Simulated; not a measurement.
## AgCl(001) slab, 2 layers: a soft mode frozen in

Aim: this structure of AgCl(001) slab, 2 layers is to be tested for unstable modes, and one is followed downhill.

Program: an electronic-structure code. Level of theory: DFT LDA, scalar-relativistic, plane waves, PAW; PAW set soft_1. Results are calculated unless marked as measured.

### 1. Set-up

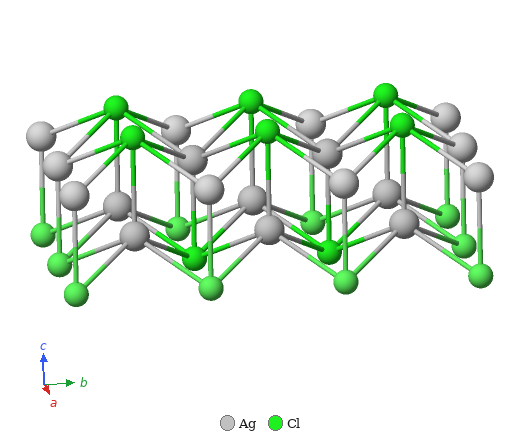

The cell as given, slightly off an axis (silver light grey, chlorine green). 1×2×1 cells are drawn. Some periodic images of atoms are drawn too.

The cell holds 4 atoms: 2 Ag and 2 Cl. Cell: a = 3.502 Å, b = 3.502 Å, c = 31.139 Å, α = 90.0°, β = 90.0°, γ = 90.0°. Vacuum lies along c.

### 2. Response at finite wavevector

The cell comes from relaxations at this level that are not shown. Stability and thermal properties need the whole zone. Linear response on a 4×4×1 q mesh gives force constants as far as a supercell of that size would.

The input, input.yaml:

```yaml
crystal:
  lattice:
    - [2.4765125079, 2.4765125079, 0.0]
    - [-2.4765125079, 2.4765125079, 0.0]
    - [0.0, 0.0, 31.138867113]
  atoms:
    - { symbol: Ag, position: [0.0, 0.0, 0.22859081] }
    - { symbol: Ag, position: [0.5, 0.5, 0.2780107932] }
    - { symbol: Cl, position: [0.5, 0.5, 0.1943477876] }
    - { symbol: Cl, position: [0.0, 0.0, 0.3122538156] }
  periodic: [true, true, false]
kpoints:
  mp_grid: { grid: [8, 8, 1] }
hamiltonian:
  xc: lda
  pseudopotentials: { kind: paw, paw: { folder: soft_1 }, xc_functional: pbe }
scf:
  occupations: { method: fixed }
output:
  eigenvalues: true
phonons:
  method: dfpt
  dielectric: false
  qmesh: [4, 4, 1]
  temperatures: { t_max: 1000, t_step: 50 }
  qpath:
    path: [[0.0, 0.0, 0.0], [0.0, 0.5, 0.0], [0.5, 0.5, 0.0], [0.0, 0.0, 0.0]]
    npoints: 10
```

The run is started by

```sh
dft run input.yaml --threads 8 --pin off --max-ram 16384MiB --backend cpu --events-out ev --progress --plain --runs-dir out
```

Numbers of over 12 decimals in the logs are rounded to 6 here.

The log of the run:

```text
Warning: crystal.symmetry: narrowed to the stabiliser of the run's FFT grids — unitary ops 16 → 8. A phonons.method: dfpt run fills in the rows of the dynamical matrix that it does not solve by its symmetry operations, which is exact only for operations that map its FFT grids onto themselves: filled in by any other, the frequencies could depend on the order in which like atoms are typed, or, by more than the grids' own error, on where the crystal sits among the grids' points. Excluded: 8 operations. The run can therefore solve more perturbations, solve them on more k-points, or both, and cost more. [rest of the remark cut]
Engine: dft, aarch64-unknown-linux-gnu
Pseudopotentials: kind: paw
Pseudopotential: Ag, paw, valence charge 19, recommended cutoff 420 eV (normal), soft_1/Ag.paw
Pseudopotential: Cl, paw, valence charge 7, recommended cutoff 420 eV (normal), soft_1/Cl.paw
Functional definition: SPW92
  exchange = slater_x
  correlation = pw_c
Crystal: 4 atoms, lattice volume = 381.956 Å³
Basis set: ecut = 420 eV, 7429 PW (Γ), exchange–correlation on 48×48×432 points (8 copies of the dense FFT grid, shifted against one another)
Bands: 32, of which v1, the nominal top of the filled ones, is band 26 counted from 1 (25 counted from 0)
Symmetry: 16 space group operations
k-points: 15 of 64 (irreducible under 8 space group operations)
Non-local potential: Ag, projectors of the file, l = 0: 3, l = 1: 2, l = 2: 2, l = 3: 1
Non-local potential: Cl, projectors of the file, l = 0: 2, l = 1: 2, l = 2: 1
PAW form: soft (Blöchl's): semilocal exchange-correlation on the pseudo side does not see the compensation charge
PAW frozen core: Ag, regenerated for the run's functional, and the local potential with it (the file was generated under x = pbe(κ = 0.804, μ = 0.219515), c = pbe(β = 0.066725))
PAW frozen core: Cl, regenerated for the run's functional, and the local potential with it (the file was generated under x = pbe(κ = 0.804, μ = 0.219515), c = pbe(β = 0.066725))
PAW one-centre angular grid: Ag, 590 points (default); XC on 64 Gauss nodes
PAW one-centre angular grid: Cl, 110 points (default); XC on 64 Gauss nodes
Initial density: superposition of atomic densities (neutral atoms: chi_scale 0, normalization atom)
Initial wavefunctions: pseudopotential atomic-orbital guess
Functional: x = slater, c = lda
SCF iter   1: F=—  HF=-17006.233949 eV  |F-HF|=—  |Δ(HF+E_count)|=         —  Δρ=1.84e-2  dr2=2.29e0  ethr=3.10e-3  ⟨swp⟩=7.3  Hψ=2605  notcnv=0  defer=60
preconditioner: auto → Resta (q_TF=auto, 1.957 Å⁻¹)  ε∞=2.3  [insulator: Δε(μ)=0.967 eV  Ē_g=10.015 eV  n_scr=46 (ndim 8)  ℏωp=11.4 eV  f_vac=0.776  ε∞_Penn≈2.3  vacuum switching on, ρ_ref=7.3e-3 e/Å³]
SCF iter   2: F=—  HF=-17005.666314 eV  |F-HF|=—  |Δ(HF+E_count)|=   5.68e-1  Δρ=8.76e-3  dr2=2.17e-1  ethr=3.10e-3  ⟨swp⟩=4.7  Hψ=1304  notcnv=0  defer=59
SCF iter   3: F=—  HF=-17005.601271 eV  |F-HF|=—  |Δ(HF+E_count)|=   6.50e-2  Δρ=2.70e-3  dr2=2.36e-2  ethr=4.17e-4  ⟨swp⟩=4.3  Hψ=1189  notcnv=0  defer=60
SCF iter   4: F=—  HF=-17005.591809 eV  |F-HF|=—  |Δ(HF+E_count)|=   9.46e-3  Δρ=6.46e-4  dr2=1.06e-3  ethr=4.55e-5  ⟨swp⟩=3.1  Hψ=807  notcnv=0  defer=60
SCF iter   5: F=—  HF=-17005.591537 eV  |F-HF|=—  |Δ(HF+E_count)|=   2.73e-4  Δρ=1.28e-4  dr2=1.03e-4  ethr=2.03e-6  ⟨swp⟩=3.4  Hψ=1144  notcnv=0  defer=60
SCF iter   6: F=—  HF=-17005.591518 eV  |F-HF|=—  |Δ(HF+E_count)|=   1.91e-5  Δρ=4.94e-5  dr2=9.12e-6  ethr=1.98e-7  ⟨swp⟩=2.9  Hψ=917  notcnv=0  defer=60
SCF iter   7: F=—  HF=-17005.591514 eV  |F-HF|=—  |Δ(HF+E_count)|=   3.66e-6  Δρ=1.19e-5  dr2=6.58e-7  ethr=1.75e-8  ⟨swp⟩=3.5  Hψ=1029  notcnv=0  defer=60
SCF iter   8: F=—  HF=-17005.591635 eV  |F-HF|=—  |Δ(HF+E_count)|=   1.21e-4  Δρ=2.96e-6  dr2=4.57e-8  ethr=1.27e-9  ⟨swp⟩=3.1  Hψ=950  notcnv=0  defer=60
SCF iter   9: F=—  HF=-17005.591635 eV  |F-HF|=—  |Δ(HF+E_count)|=   3.69e-8  Δρ=1.05e-6  dr2=3.63e-9  ethr=8.80e-11  ⟨swp⟩=3.3  Hψ=1011  notcnv=0  defer=60
SCF iter  10: F=—  HF=-17005.591635 eV  |F-HF|=—  |Δ(HF+E_count)|=  4.84e-10  Δρ=2.44e-7  dr2=1.85e-10  ethr=6.98e-12  ⟨swp⟩=3.3  Hψ=999  notcnv=0  defer=60
SCF iter  11: F=-17005.591635 eV  HF=-17005.591635 eV  |F-HF|=1.46e-11  |Δ(HF+E_count)|=  1.16e-10  Δρ=1.76e-8  dr2=1.04e-12  ethr=1.00e-12  ⟨swp⟩=29.3  Hψ=5868  notcnv=0
SCF 1 converged in 11 iterations: F = -17005.591635 eV  dr2 = 1.04e-12
  greatest PAW one-centre occupation: 1.001 electrons in one spin orbital (limit 2), on the Ag atom at site 1 (counted from 0), in its partial waves of l = 0
NSCF: frozen V_eff on 15 k-points
NSCF: frozen V_eff on 21 k-points
DFPT response loops at q = (0, 0, 0) (fractional): preconditioner auto → none (the input reference at scf.mixing.eps_inf says where Resta's filter doesn't serve); β = 0.50; Broyden in place of MSR1
NSCF: frozen V_eff on 128 k-points
DFPT response loops at q = (0, 0.25, 0) (fractional): mixed as the last ones told, above
NSCF: frozen V_eff on 68 k-points
DFPT response loops at q = (0, -0.5, 0) (fractional): mixed as the last ones told, above
NSCF: frozen V_eff on 72 k-points
DFPT response loops at q = (0.25, 0.25, 0) (fractional): mixed as the last ones told, above
NSCF: frozen V_eff on 128 k-points
DFPT response loops at q = (0.25, -0.5, 0) (fractional): mixed as the last ones told, above
NSCF: frozen V_eff on 42 k-points
DFPT response loops at q = (-0.5, -0.5, 0) (fractional): mixed as the last ones told, above
SCF converged after 11 iterations
Free energy (F): -17005.591635 eV
Harris-Foulkes:  -17005.591635 eV  (|F-HF|=1.46e-11)
Internal energy: -17005.591635 eV  (E = F + TS)
E sigma→0 (E₀):  -17005.591635 eV
Fermi energy:    -6.833550 eV
--- Per-component energies (eV) ---
  E_band       = -1498.481042
  E_kinetic    = 1242.937304
  E_local      = -132190.629702  (includes V_loc(G=0)·N_el)
  E_nonlocal   = 147.529789
  E_hartree    = 65474.811828
  E_xc         = -526.121127
  E_vxc        = -630.894690  (∫ρ·V_xc dr)
  E_paw        = -8901.008094  (= ΣΔE_a)
  E_vpaw       = -1017.048426  (= ΣTr[D̂ρ^β])
  E_aug_tail   = 0.000938  (compensation charges beyond the density's cutoff)
  E_ewald      = 57745.056830
  E_core_change = 1.830600  (= ΣΔE_core)
  E_smearing   = -0.000000  (= −TS)
  E_closure    = 0.000000  (closes the sum)
  Σ components = -17005.591635   (vs F -17005.591635, Δ=0.00e0)
--- Band table (eV; the first three rows and the last of 15) ---
  k-point 0: bands = [... 22 lower, -8.5960, -7.2037, -7.0934, -7.0934, -5.4491, -3.1140, -0.5680 (-0.5682°), -0.3190 (-0.3241°), ... 2 higher]
  k-point 1: bands = [... 22 lower, -7.8390, -7.4785, -7.2616, -7.1401, -5.1216, -2.5100, -0.2752 (-0.2762°), -0.2239 (-0.2266°), ... 2 higher]
  k-point 2: bands = [... 22 lower, -8.1687, -7.4611, -7.2083, -7.1790, -4.4962, -1.2717, -0.5375 (-0.5375°), 0.2314 (0.2302°), ... 2 higher]
  k-point 14: bands = [... 22 lower, -7.2275, -7.2275, -7.1486, -7.1486, -3.4569, -3.4569, -1.1762, -1.1762, ... 2 higher]
  ° read free of the cell's end (the report's vacuum.weakly_bound_levels)
--- Phonons (Γ-DFPT): 8 representative perturbations + reference (Σ response iterations 38) ---
  ASR residual: 1.436e-5 → 0.000e0 eV/Å²; symmetrization residual: 6.591e-6 eV/Å²
  The last average, over the group as it would stand without the narrowing to the FFT grids, took up to 2.477e-6 eV/Å² of the zone centre's force constants
  ASR residual per site (eV/Å²): 1.18e-5 9.71e-6 1.35e-5 1.44e-5
  Γ frequencies (cm⁻¹): 0.00 0.00 0.00 39.77 39.77 82.06 90.79 90.79 134.94 134.94 194.85 209.60
--- Phonons (arbitrary-q DFPT): 6 irreducible q on the 4×4×1 mesh ---
  q = [0.0000, 0.0000, 0.0000] (star 1, of the zone-centre solve; hermiticity 2.83e-6, symmetrization 5.10e-12, taken by the last average 5.32e-7): -0.00 -0.00 0.00 39.77 39.77 82.06 90.79 90.79 134.94 134.94 194.85 209.60
  q = [0.0000, 0.2500, 0.0000] (star 4, 8 solved perturbations in 416 linear systems a pass and spin channel, the states on 64 of 64 k-point pairs; hermiticity 3.44e-6, symmetrization 4.62e-10, taken by the last average 9.10e-7): -21.21 -20.63 19.68 51.52 58.60 63.21 70.73 109.97 168.09 181.46 201.46 207.97
  q = [0.0000, -0.5000, 0.0000] (star 2, 8 solved perturbations in 236 linear systems a pass and spin channel, the states on 34 of 64 k-point pairs; hermiticity 1.01e-5, symmetrization 6.15e-9, taken by the last average 1.14e-6): -73.40 -73.40 45.60 45.60 52.35 52.35 74.49 74.49 198.02 198.02 212.21 212.21
  q = [0.2500, 0.2500, 0.0000] (star 4, 12 solved perturbations on 36 of 64 k-point pairs; hermiticity 5.35e-6, symmetrization 5.25e-10, taken by the last average 1.13e-6): 29.98 31.90 54.88 59.44 62.61 70.39 138.35 152.54 165.08 168.13 189.57 203.54
  q = [0.2500, -0.5000, 0.0000] (star 4, 8 solved perturbations in 416 linear systems a pass and spin channel, the states on 64 of 64 k-point pairs; hermiticity 5.07e-6, symmetrization 1.37e-8, taken by the last average 8.80e-7): 40.13 40.13 49.20 49.20 67.47 67.47 129.59 129.59 186.25 186.25 202.45 202.45
  q = [-0.5000, -0.5000, 0.0000] (star 1, 8 solved perturbations in 144 linear systems a pass and spin channel, the states on 21 of 64 k-point pairs; hermiticity 5.42e-6, symmetrization 2.28e-9, taken by the last average 2.42e-6): 35.04 35.04 56.69 56.69 64.22 64.22 170.70 170.70 175.47 175.47 195.61 195.61
  sum rule: each row above includes the acoustic sum rule's correction from the zone centre's row sums; it moved no ω² by more than (0.33 cm⁻¹)²
  mesh force constants: q→R imaginary residual 4.36e-18; ASR residual 1.436e-5 → 0.000e0 eV/Å²; symmetrization residual 8.882e-16 eV/Å²
  interpolated dispersion: 31 rows × 12 modes
  density of states and harmonic sums: on the 20×20×1 q-mesh, interpolated from the force constants of a 4×4×1 supercell (no non-analytic term)
  largest difference from the sums on the solved wave vectors: F 1.56e-1 eV, S 1.97e-4 and C_V 4.24e-5 eV/K
  zero-point energy: 0.077753 eV/cell   skipped modes (ω ≤ 0): 35, of them read as no rigid motion or as one in doubt: 32 (4.500e-1 modes/cell left out, lowest -73.40 cm⁻¹)   left out of the sums: 3.81e-2 of the cell's modes: C_V's classical limit lies that fraction below 3 k_B per atom; for a crystal, a wire or a layer, F and S can be off by more, and a phonons.interpolated_qmesh denser along its periods is the remedy for the sampling
```

It took 6.1 min on 8 threads of Arm Neoverse V1, shared host; peak memory 2.3 GiB.

This step gave:

```yaml
gap_on_the_k_mesh: 1.384 eV
sum_rule_residual_before_enforcement: 1.44e-5 eV/Å²
lowest_frequency_on_the_path: -73.40 cm⁻¹
point_group: 4/mmm
highest_frequency_on_the_path_or_at_a_solved_wavevector: 212.3 cm⁻¹
area_per_atom: 3.067 Å²
highest_optical_mode_at_the_zone_centre_no_lo_to_term: 209.6 cm⁻¹
lowest_optical_zone_centre_mode: 39.77 cm⁻¹
lowest_mode_on_the_q_mesh_acoustic_modes_at_gamma_apart: -73.4 cm⁻¹
```

Frequencies (cm⁻¹) solved at each irreducible wavevector; negative means imaginary. Frequencies by wavevector, by row:

| q in reciprocal lattice units | star | mode 1 | mode 2 | mode 3 | mode 4 | mode 10 | mode 11 | mode 12 |
| --- | --- | --- | --- | --- | --- | --- | --- | --- |
| 0 0 0 | 1 | 0 | 0 | 0 | 39.8 | 134.9 | 194.8 | 209.6 |
| 0 0.25 0 | 4 | -21.2 | -20.6 | 19.7 | 51.5 | 181.5 | 201.5 | 208 |
| 0 -0.5 0 | 2 | -73.4 | -73.4 | 45.6 | 45.6 | 198 | 212.2 | 212.2 |
| 0.25 0.25 0 | 4 | 30 | 31.9 | 54.9 | 59.4 | 168.1 | 189.6 | 203.5 |
| 0.25 -0.5 0 | 4 | 40.1 | 40.1 | 49.2 | 49.2 | 186.2 | 202.4 | 202.4 |
| -0.5 -0.5 0 | 1 | 35 | 35 | 56.7 | 56.7 | 175.5 | 195.6 | 195.6 |

Interpolated from a 4×4×1 q mesh, without the LO-TO term. The phonon branches at the labelled points (cm⁻¹):

| point | branch 1 | branch 2 | branch 3 | branch 4 | branch 9 | branch 10 | branch 11 | branch 12 |
| --- | --- | --- | --- | --- | --- | --- | --- | --- |
| Γ | 0 | 0 | 0 | 40 | 135 | 135 | 195 | 210 |
| X | -73 | -73 | 46 | 46 | 198 | 198 | 212 | 212 |
| M | 35 | 35 | 57 | 57 | 176 | 176 | 196 | 196 |
| Γ | 0 | 0 | 0 | 40 | 135 | 135 | 195 | 210 |

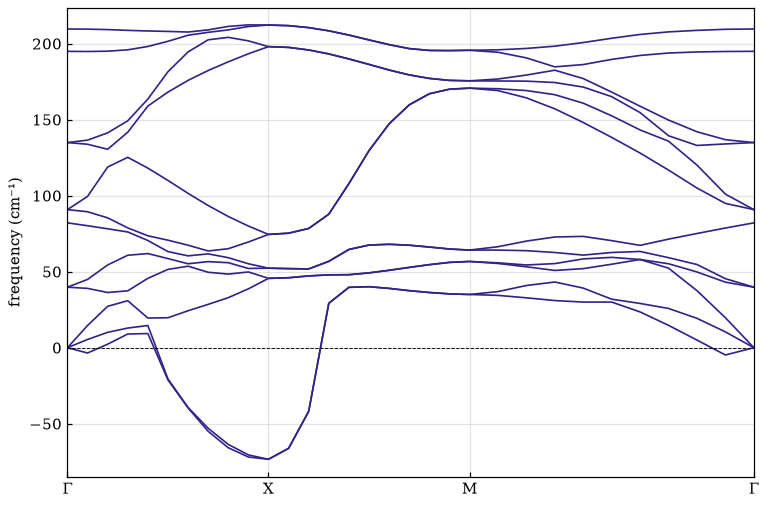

Phonon branches along the path.

Symmetry leaves 6 wavevectors to solve. The lowest mode among them, the acoustic zeros apart, lies at q = (0, -0.5, 0) and is imaginary, 73.4i cm⁻¹, so the energy falls along it.

### 3. The mode frozen in, largest atomic shift 0 Å

The mode followed lies at q = (0, -0.5, 0) with frequency 73.4i cm⁻¹ and is 2-fold degenerate, the softest among the wavevectors solved. At small amplitude the distorted cell has space group no. 7 by a symmetry search on the positions. The undistorted cell that holds it gives the zero of energy on the same k mesh.

System of this step: AgCl(001) slab, 2 layers. The cell holds 8 atoms: 4 Ag and 4 Cl. Its edges and angles: a = 3.502 Å, b = 7.005 Å, c = 31.139 Å, α = 90.0°, β = 90.0°, γ = 90.0°. It derives from AgCl. Vacuum lies along c.

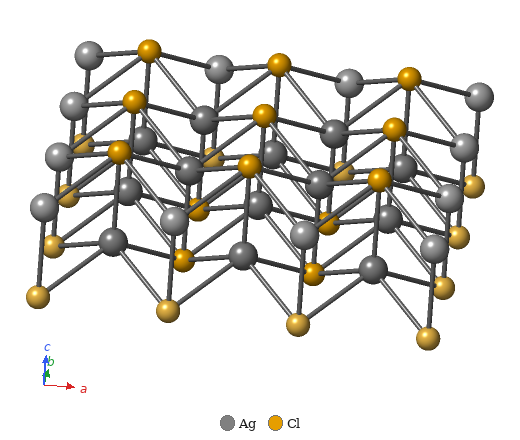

The cell of this step (silver grey, chlorine orange). 2×1×1 cells are drawn. Some periodic images of atoms are drawn too.

The input, input.yaml:

```yaml
crystal:
  lattice:
    - [2.4765125079, 2.4765125079, 0.0]
    - [-4.9530250158, 4.9530250158, 0.0]
    - [0.0, 0.0, 31.138867113]
  atoms:
    - { symbol: Ag, position: [0.0, 0.0, 0.22859081] }
    - { symbol: Ag, position: [0.0, 0.5, 0.22859081] }
    - { symbol: Ag, position: [0.5, 0.25, 0.2780107932] }
    - { symbol: Ag, position: [0.5, 0.75, 0.2780107932] }
    - { symbol: Cl, position: [0.5, 0.25, 0.1943477876] }
    - { symbol: Cl, position: [0.5, 0.75, 0.1943477876] }
    - { symbol: Cl, position: [0.0, 0.5, 0.3122538156] }
    - { symbol: Cl, position: [0.0, 0.0, 0.3122538156] }
  periodic: [true, true, false]
kpoints:
  mp_grid: { grid: [6, 4, 1] }
hamiltonian:
  xc: lda
  pseudopotentials: { kind: paw, paw: { folder: soft_1 }, xc_functional: pbe }
scf:
  occupations: { method: gaussian, width: 0.02 }
output:
  forces: true
  stress: true
  eigenvalues: true
```

The log of the run:

```text
[...]
Crystal: 8 atoms, lattice volume = 763.913 Å³
Basis set: ecut = 420 eV, 14877 PW (Γ)
Bands: 63, of which v1, the nominal top of the filled ones, is band 52 counted from 1 (51 counted from 0)
Symmetry: 16 space group operations
[...]
k-points: 12 of 24
[...]
k-point 1: bands = [... 48 lower, -7.2611, -7.1395, -7.1032, -6.8329, -5.1212, -3.7816, -2.5096, -1.8086, ... 7 higher]
  k-point 2: bands = [... 48 lower, -7.2076, -7.2076, -7.1784, -7.1784, -4.4958, -4.4958, -1.2712, -1.2712, ... 7 higher]
  k-point 11: bands = [... 48 lower, -7.2016, -7.2016, -7.2016, -7.2016, -2.4372, -2.4372, -2.4372, -2.4372, ... 7 higher]
  ° read free of the cell's end (the report's vacuum.weakly_bound_levels)
[key lines of the parts left out:]
SCF converged after 9 iterations
Free energy (F): -34011.182199 eV
Fermi energy:    -6.140690 eV
P = ½ c Tr σ = 0.0041 N/m
```

It took 7.1 s on 8 threads; peak memory 2.2 GiB; 53 s of CPU time.

This step gave:

```yaml
energy_from_the_undistorted_cell: 0 meV/atom
```

### 4. The mode frozen in, largest atomic shift 0.32 Å

The atoms are moved along the unstable eigenvector, the largest shift by 0.32 Å, with the cell fixed.

input.yaml, the sections that differ from step 3:

```yaml
crystal:
  lattice:
    - [2.4765125079, 2.4765125079, 0.0]
    - [-4.9530250158, 4.9530250158, 0.0]
    - [0.0, 0.0, 31.138867113]
  atoms:
    - { symbol: Ag, position: [-0.0056546411, 0.0, 0.22859081] }
    - { symbol: Ag, position: [0.0056546411, 0.5, 0.22859081] }
    - { symbol: Ag, position: [0.5091161807, 0.25, 0.2780107932] }
    - { symbol: Ag, position: [0.4908838193, 0.75, 0.2780107932] }
    - { symbol: Cl, position: [0.4086319293, 0.25, 0.1943477876] }
    - { symbol: Cl, position: [0.5913680707, 0.75, 0.1943477876] }
    - { symbol: Cl, position: [-0.0566743531, 0.5, 0.3122538156] }
    - { symbol: Cl, position: [0.0566743531, 0.0, 0.3122538156] }
  periodic: [true, true, false]
# kpoints, hamiltonian, scf, output: as in step 3
```

The log of the run:

```text
[...]
Crystal: 8 atoms, lattice volume = 763.913 Å³
Basis set: ecut = 420 eV, 14877 PW (Γ)
Bands: 63, of which v1, the nominal top of the filled ones, is band 52 counted from 1 (51 counted from 0)
Symmetry: 2 space group operations
[...]
k-points: 12 of 24 (time reversal used)
[...]
k-point 2: bands = [... 48 lower, -7.2436, -7.2436, -7.1906, -7.1906, -4.4092, -4.4092, -1.1428 (-1.1428°), -1.1428 (-1.1428°), ... 7 higher]
  k-point 11: bands = [... 48 lower, -7.2036, -7.2036, -7.1726, -7.1726, -2.6152, -2.6152, -2.3911, -2.3911, ... 7 higher]
  ° read free of the cell's end (the report's vacuum.weakly_bound_levels)
  °? not known for the slab's own: over its row's bound_up_to_ev there, or no deeper under its free states than its continued_xc_part_ev in size
[key lines of the parts left out:]
SCF converged after 10 iterations
Free energy (F): -34011.232854 eV
Fermi energy:    -6.095563 eV
P = ½ c Tr σ = 0.7702 N/m
```

Run time: 8.7 s. Hardware: 8 threads; peak memory 1.9 GiB; 66 s of CPU time.

A gap read on the k-mesh alone can miss the band edges.

This step gave:

```
gap on the k-mesh                : 1.595 eV
energy from the undistorted cell : -6.332 meV/atom
```

The energy, extrapolated to zero smearing, is -6.33 meV/atom against the undistorted cell.

### 5. Energy along the mode, all amplitudes (two of the runs are shown above)

An imaginary frequency means negative curvature, so the energy should fall and then rise again as anharmonic terms take over.

This step gave:

```yaml
depth_at_the_lowest_point_sampled: 6.332 meV/atom
largest_atomic_shift_at_that_point: 0.32 Å
```

Table of energy from the parent by largest atomic shift:

| largest atomic shift (Å) | energy from the parent (meV/atom) |
| --- | --- |
| 0.000 | 0 |
| 0.040 | -0.2 |
| 0.080 | -0.778 |
| 0.140 | -2.20 |
| 0.220 | -4.52 |
| 0.320 | -6.33 |
| 0.450 | -2.71 |
| 0.600 | 16.4 |

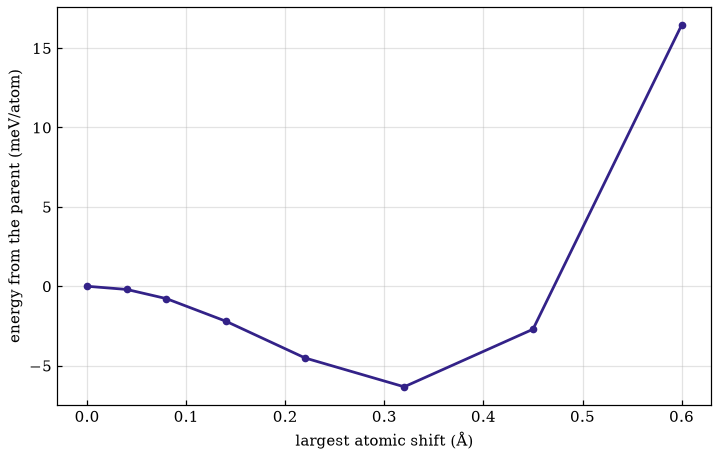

Energy from the parent, plotted against largest atomic shift.

Displacement at unit largest shift by atom:

| atom | x (Å) | y (Å) | z (Å) | size |
| --- | --- | --- | --- | --- |
| Ag1 | -0.044 | -0.044 | 0.000 | 0.062 |
| Ag2 | 0.044 | 0.044 | 0.000 | 0.062 |
| Ag3 | 0.071 | 0.071 | 0.000 | 0.100 |
| Ag4 | -0.071 | -0.071 | 0.000 | 0.100 |
| Cl5 | -0.707 | -0.707 | 0.000 | 1.000 |
| Cl6 | 0.707 | 0.707 | 0.000 | 1.000 |
| Cl7 | -0.439 | -0.439 | 0.000 | 0.621 |
| Cl8 | 0.439 | 0.439 | 0.000 | 0.621 |

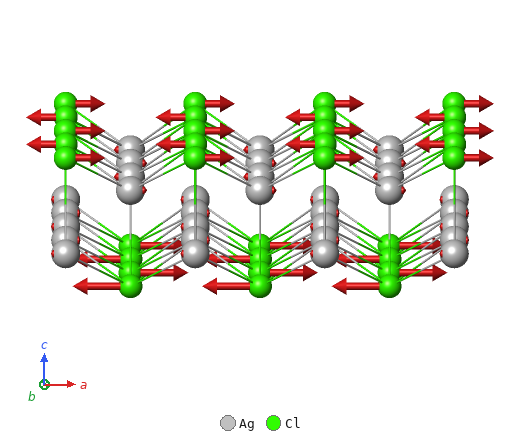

Displacement at unit largest shift as arrows, the longest 1.000 Å. 3×2×1 cells are drawn. Some periodic images of atoms are drawn too.

The lowest of the steps tried is at 0.32 Å, 6.33 meV/atom below the parent; the bottom of the well need not coincide with a step.

(Part 1 of 3 ends here.)

[Logs are printed without paths, hosts, clocks, repeated set-up lines and the standing remarks that a program may print on its own settings, such as how far it seeks lower states.]

[Hosts, paths, dates, database ids (printed as entryN), source tags and the programs' standing remarks are cut or masked in the printed files.]
